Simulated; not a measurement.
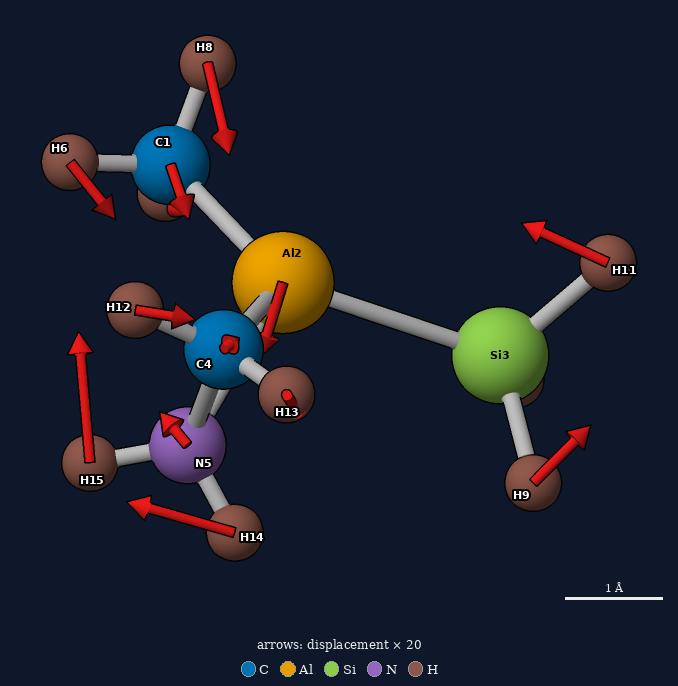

This is a relaxation of C$_{2}$H$_{10}$AlNSi. The starting structure is drawn; red arrows show the displacements, 20 times their true length. The two geometries are superimposed by the best rigid fit.

Style: ball-and-stick. Shown from a free direction.

The start comes from PBE-D4/def2-SVP.

These are results of an electronic-structure code, RKS PBE0-D4/def2-TZVP, not measurements. (force threshold 0.005 eV/Å; at most 150 steps)

Q: Atoms of which element are displaced furthest, and by how much?

A: Hydrogen: up to 0.069 Å, against 0.041 Å for aluminium.

Q: Describe the change and its energy.

A: After 9 accepted moves (10 points after the start) the energy has fallen by 1.38 kcal/mol. Largest force component: 0.57 eV/Å at the start, 0.0014 eV/Å at the end. The line search rejected the trial step at point 9 of the run, counted from 0. The atom that moves furthest after the best rigid fit is an H atom (0.069 Å). Largest moves by element: H 0.069 Å, Al 0.041 Å, C 0.031 Å, N 0.024 Å, Si 0.002 Å. Near-neighbour distances that change, for instance: Al–N 2.051 → 2.006 Å, Al–C 1.980 → 1.956 Å, H–Si 1.518 → 1.498 Å, C–H 1.105 → 1.087 Å. The run took 22 s on 4 threads of AMD EPYC 9R45 96-Core, on a shared host.
